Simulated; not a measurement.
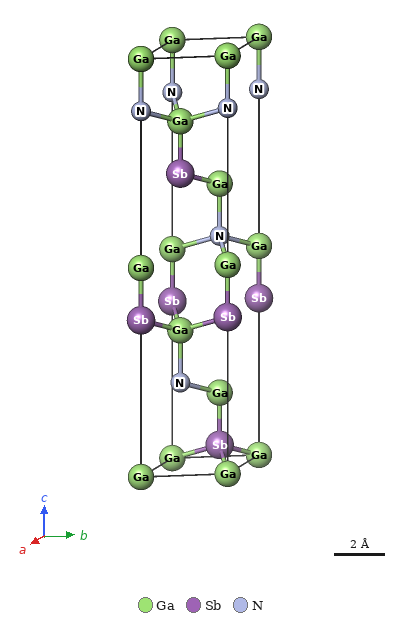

The structure (ball-and-stick view of the cell 3 times as large as that of the calculation, set on its symmetry axes, seen slightly off an axis). An atom can appear more than once, as a periodic image. Near neighbours in the periodic cell (some may lie outside the picture): Ga has 1 N at 2.19 Å and 3 Sb at 2.19 Å; Ga has 3 N at 2.19 Å and 1 Sb at 2.19 Å; Sb has 4 Ga at 2.19 Å; N has 4 Ga at 2.19 Å.

**Single-point calculation of Ga2SbN**

Ga2SbN (4 atoms in the cell), computed with DFT PBE, scalar-relativistic, plane waves, PAW, no spin polarisation.

**Input file**
```yaml
crystal:
  lattice:
    - [1.7844006414, 1.0302241907, 5.8278280908]
    - [-1.7844006414, 1.0302241907, 5.8278280908]
    - [0.0, -2.0604483813, 5.8278280908]
  atoms:
    - { symbol: Ga, position: [0.0, 0.0, 0.0] }
    - { symbol: Ga, position: [0.5, 0.5, 0.5] }
    - { symbol: Sb, position: [0.625, 0.625, 0.625] }
    - { symbol: "N", position: [0.125, 0.125, 0.125] }
basis:
  ecutwfc: 420
kpoints:
  mp_grid: { grid: [6, 6, 6] }
hamiltonian:
  xc: pbe
scf:
  occupations: { method: gaussian, width: 0.1 }
output:
  forces: true
  stress: true
  eigenvalues: true
```

Launch command:
```bash
dft run input.yaml --threads 2 --pin off --max-ram 7168MiB --backend cpu --events-out ev --progress --plain --runs-dir out
```

**The program's output**
```
basis.fft_grid_basis auto: the FFT boxes are laid along the combinations [[1, 0, -1], [0, 1, -1], [0, 0, 1]] of the cell's own vectors, 3.569, 3.569 and 6.181 Å long. The dense box has 24×24×45 points. Along the cell's own vectors, as sized, it would have 45×45×45, 3.52 times as many. Of the 6 symmetry operations that the crystal satisfies within crystal.symmetry.tolerance (time reversal apart; of a slab, those that keep its plane) the dense box along the cell's own vectors carries 6, and the one as laid loses 4 of those. basis.fft_grid_basis: typed keeps the cell's own vectors: state it where this run's energies or levels are differenced outside the engine with another run's, or held beside a run that keeps those vectors.
Engine: dft, x86_64-unknown-linux-gnu
Pseudopotentials: kind: paw
Pseudopotential: Ga, paw, valence charge 13, recommended cutoff 420 eV (normal), Ga.paw
Pseudopotential: Sb, paw, valence charge 15, recommended cutoff 420 eV (normal), Sb.paw
Pseudopotential: N, paw, valence charge 5, recommended cutoff 420 eV (normal), N.paw
Functional definition: PBE
  parameter kappa = 0.804
  parameter beta = 0.06672455060314922
  exchange = pbe_x(kappa = kappa, mu = beta*pi^2/3)
  correlation = pbe_c(beta = beta)
Crystal: 4 atoms, lattice volume = 64.281 Å³
Basis set: ecut = 420 eV, 1237 PW (Γ), FFT grids on a1−a3, a2−a3, a3, exchange–correlation on 48×48×90 points (8 copies of the dense FFT grid, shifted against one another)
Bands: 28, of which v1, the nominal top of the filled ones, is band 23 counted from 1 (22 counted from 0)
Symmetry: 6 space group operations
Space group: R3m (ITA 160), of the structure as read, at distance tolerance 4.0e-5 Å
k-points: 32 of 216 (time reversal used)
Non-local potential: Ga, projectors of the file, l = 0: 2, l = 1: 2, l = 2: 3, l = 3: 1
Non-local potential: Sb, projectors of the file, l = 0: 2, l = 1: 2, l = 2: 2, l = 3: 2
Non-local potential: N, projectors of the file, l = 0: 2, l = 1: 2, l = 2: 1
PAW form: soft (Blöchl's): semilocal exchange-correlation on the pseudo side does not see the compensation charge
PAW one-centre angular grid: Ga, 590 points (default); XC on 64 Gauss nodes
PAW one-centre angular grid: Sb, 590 points (default); XC on 64 Gauss nodes
PAW one-centre angular grid: N, 110 points (default); XC on 64 Gauss nodes
Initial density: superposition of atomic densities (neutral atoms: chi_scale 0, normalization atom), corrected by the library's trained network
Initial wavefunctions: pseudopotential atomic-orbital guess
Functional: x = pbe(κ = 0.804, μ = 0.2195149727645171), c = pbe(β = 0.06672455060314922)
SCF iter   1: F=—  HF=-14429.207870 eV  |F-HF|=—  |Δ(HF+E_count)|=         —  Δρ=3.69e-3  dr2=1.32e-2  ethr=1.77e-3  ⟨swp⟩=6.4  Hψ=4006  notcnv=0
preconditioner: auto → Kerker (q_TF=auto, 2.580 Å⁻¹)  [metal: Δε(μ)=0.086 eV  Ē_g=19.547 eV  σ=0.100 eV  W_gap=0.41  n_scr=22 (ndim 8)  ℏωp=31.4 eV  f_vac=0.014  D(μ)=0.37/eV (n_scr^D=0)]
SCF iter   2: F=—  HF=-14429.205243 eV  |F-HF|=—  |Δ(HF+E_count)|=   2.63e-3  Δρ=1.88e-3  dr2=4.81e-3  ethr=2.87e-5  ⟨swp⟩=2.0  Hψ=1541  notcnv=0
SCF iter   3: F=—  HF=-14429.204402 eV  |F-HF|=—  |Δ(HF+E_count)|=   8.41e-4  Δρ=7.65e-4  dr2=1.69e-3  ethr=1.05e-5  ⟨swp⟩=2.3  Hψ=1206  notcnv=0
SCF iter   4: F=—  HF=-14429.204028 eV  |F-HF|=—  |Δ(HF+E_count)|=   3.74e-4  Δρ=3.53e-4  dr2=3.46e-4  ethr=3.67e-6  ⟨swp⟩=2.4  Hψ=1398  notcnv=0
SCF iter   5: F=—  HF=-14429.203953 eV  |F-HF|=—  |Δ(HF+E_count)|=   7.49e-5  Δρ=3.12e-4  dr2=1.21e-4  ethr=7.51e-7  ⟨swp⟩=2.0  Hψ=1443  notcnv=0
SCF iter   6: F=—  HF=-14429.203910 eV  |F-HF|=—  |Δ(HF+E_count)|=   4.36e-5  Δρ=1.26e-4  dr2=1.12e-5  ethr=2.62e-7  ⟨swp⟩=2.0  Hψ=1444  notcnv=0
SCF iter   7: F=—  HF=-14429.203915 eV  |F-HF|=—  |Δ(HF+E_count)|=   5.70e-6  Δρ=3.80e-5  dr2=1.19e-6  ethr=2.43e-8  ⟨swp⟩=2.0  Hψ=1448  notcnv=0
SCF iter   8: F=—  HF=-14429.203916 eV  |F-HF|=—  |Δ(HF+E_count)|=   1.79e-7  Δρ=1.60e-5  dr2=2.50e-7  ethr=2.59e-9  ⟨swp⟩=2.0  Hψ=1444  notcnv=0
SCF iter   9: F=—  HF=-14429.203916 eV  |F-HF|=—  |Δ(HF+E_count)|=   1.12e-7  Δρ=1.22e-5  dr2=8.55e-8  ethr=2.17e-10  ⟨swp⟩=9.1  Hψ=4478  notcnv=0
SCF iter  10: F=-14429.203916 eV  HF=-14429.203916 eV  |F-HF|=2.38e-9  |Δ(HF+E_count)|=   3.62e-8  Δρ=4.13e-6  dr2=1.83e-8  ethr=1.86e-10  ⟨swp⟩=4.9  Hψ=3126  notcnv=0
SCF 1 converged in 10 iterations: F = -14429.203916 eV  dr2 = 1.83e-8
  greatest PAW one-centre occupation: 0.997 electrons in one spin orbital (limit 2), on the Sb atom at site 2 (counted from 0), in its partial waves of l = 2
```

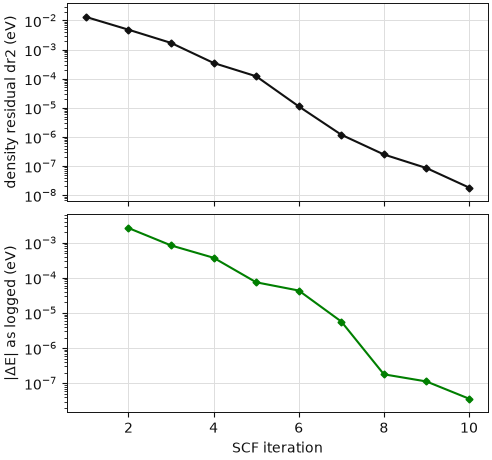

Convergence of the self-consistent field: density residual dr2 and size of the energy change against the SCF iteration. The residual falls at every step.

```
SCF converged after 10 iterations
Free energy (F): -14429.203916 eV
Harris-Foulkes:  -14429.203916 eV  (|F-HF|=2.38e-9)
Internal energy: -14429.202192 eV  (E = F + TS)
E sigma→0 (E₀):  -14429.203054 eV
Entropy (-TS):   -0.001723 eV (-0.431 meV/atom)
Fermi energy:    12.069648 eV
--- Per-component energies (eV) ---
  E_band       = -168.839048
  E_kinetic    = 581.291633
  E_local      = -5641.444924  (includes V_loc(G=0)·N_el)
  E_nonlocal   = 1260.936600
  E_hartree    = 2630.838252
  E_xc         = -343.302965
  E_vxc        = -297.391486  (∫ρ·V_xc dr)
  E_paw        = -8679.207406  (= ΣΔE_a)
  E_vpaw       = -1333.905312  (= ΣTr[D̂ρ^β])
  E_aug_tail   = -0.000193  (compensation charges beyond the density's cutoff)
  E_ewald      = -4238.313189
  E_smearing   = -0.001723  (= −TS)
  E_closure    = 0.000000  (closes the sum)
  Σ components = -14429.203916   (vs F -14429.203916, Δ=0.00e0)
--- Forces (eV/Å), atoms counted from 1 ---
  atom   1  Ga     0.00000000     0.00000000     7.82573555
  atom   2  Ga     0.00000000    -0.00000000    -8.15624542
  atom   3  Sb     0.00000000     0.00000000     0.52972443
  atom   4  N      0.00000000    -0.00000000    -0.19926365
  max |Σ_I F_I| component: 4.91e-5 eV/Å
--- Stress (GPa, compression-positive) ---
       46.174119       0.000000       0.000000
        0.000000      46.174119      -0.000000
        0.000000      -0.000000      40.805135
  P = ⅓ Tr σ = 44.3845 GPa (443.845 kbar)
--- Band table (eV; the first three rows and the last of 32) ---
  k-point 0: bands = ["-17.9429", "-17.9175", "-17.9175", "-17.7957", "-17.7957", "-4.4279", "-4.3710", "-4.3710", "-4.0914", "-4.0914", "-3.8538", "-3.4974", "-3.4974", "-3.4828", "-3.3991", "-3.3991", "-1.0569", "3.6354", "9.9635", "9.9635", "10.9845", "11.3859", "12.1573", "12.1573", "16.0729", "16.2551", "16.2551", "17.6531"]
  k-point 1: bands = ["-17.9379", "-17.9195", "-17.9102", "-17.7987", "-17.7909", "-4.5078", "-4.3445", "-4.2850", "-4.1238", "-4.0998", "-3.8062", "-3.5884", "-3.5001", "-3.4486", "-3.3820", "-3.0183", "-0.8305", "3.9803", "8.2490", "9.5383", "9.6833", "10.7150", "11.0635", "12.7585", "15.2373", "16.3901", "17.3903", "17.4855"]
  k-point 2: bands = ["-17.9393", "-17.9128", "-17.8971", "-17.8042", "-17.7794", "-4.5816", "-4.2862", "-4.2166", "-4.1613", "-4.1200", "-3.7567", "-3.6426", "-3.5066", "-3.4616", "-3.3466", "-2.0674", "-0.1882", "4.3763", "6.0265", "7.2383", "9.2081", "9.4630", "9.7098", "13.8837", "14.5518", "15.3865", "17.1078", "18.1733"]
  k-point 31: bands = ["-17.9427", "-17.9175", "-17.9175", "-17.7957", "-17.7957", "-4.4271", "-4.3695", "-4.3695", "-4.0904", "-4.0904", "-3.9252", "-3.5001", "-3.5001", "-3.3993", "-3.3993", "-2.6305", "-2.3822", "5.6027", "7.9675", "10.0933", "10.0933", "11.8243", "11.8243", "13.1930", "15.0495", "16.5033", "16.5033", "17.7706"]
```

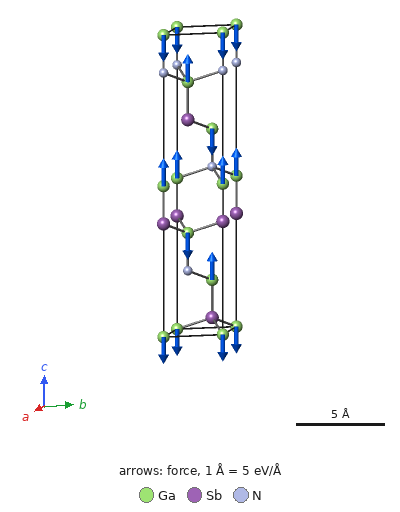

Forces on the atoms as blue arrows (ball-and-stick view of the cell 3 times as large as that of the calculation, set on its symmetry axes, seen slightly off an axis); the smallest are left out. The largest act on Ga2 (8.16 eV/Å); Ga1 (7.83 eV/Å). Atoms are counted from 1 in the order of the input and aren't labelled in the picture. The geometry is not a stationary point of this energy.

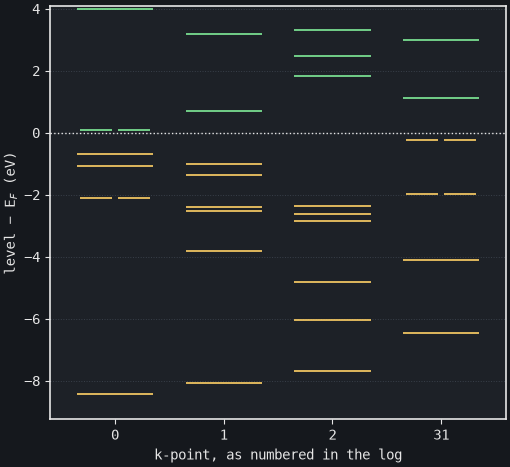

Kohn–Sham levels near the Fermi level (dotted) at the few k-points that the log prints; levels within 0.02 eV of each other stand side by side. The system is metallic on the full mesh.

**Results in brief**

```tsv
quantity	value
outcome	converged
space group (tolerance 0.01 Å)	R3m (160)
electrons treated	46
free energy	−14429.2039 eV
Fermi energy	12.070 eV
gap on the k-point mesh	none (metallic)
pressure	44.38 GPa
largest force (length of the vector)	8.156 eV/Å
hardware	2 threads of Intel Xeon @ 2.50GHz (Skylake/Cascade Lake), 192 GiB of memory available, shared host
wall time	5.5 s (CPU time 10 s)
peak memory	0.41 GiB
```

**Remarks**

The cell is under a pressure of 44 GPa at this level, so it is not at its equilibrium volume.
